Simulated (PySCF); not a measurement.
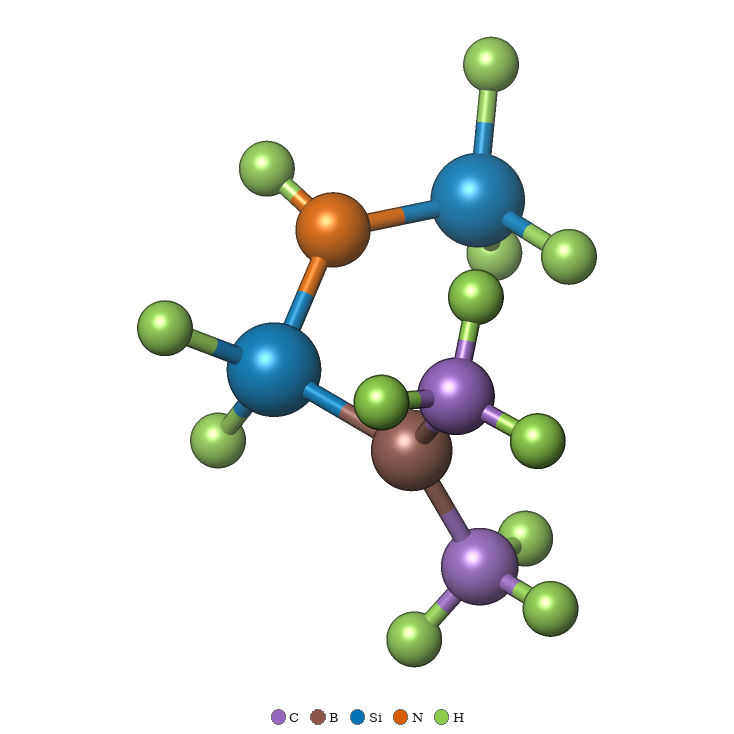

The computed structure is the end point of a GFN2-xTB optimisation. No frequency run is at hand to confirm it as a minimum. Method: PBE0/def2-SVPD, gas phase (PySCF 2.14.0). Excitations: vertical, linear response.

Predict the main results.

The species is C₂H₁₂BNSi₂ (`CB(C)[SiH2]N[SiH3]`).
- dipole moment: 0.51 D
- HOMO energy (Kohn–Sham orbital): −7.08 eV
- LUMO energy (Kohn–Sham orbital): −1.70 eV
- HOMO–LUMO gap: 5.37 eV
- mean static polarisability: 99.7 bohr³
- lowest vertical singlet excitation: 4.08 eV
- its oscillator strength: 0.001

The geometry is semi-empirical. Around B, Si such bond lengths and angles can be off by a tenth of an ångström or more and by several degrees, and values that hang on the shape move with them.

Timing: the TDDFT PBE0/def2-SVPD run behind this (18 atoms in its input) took 43 s on one thread of Arm Neoverse V1, with a peak memory of 0.86 GiB. The host was shared with other jobs.
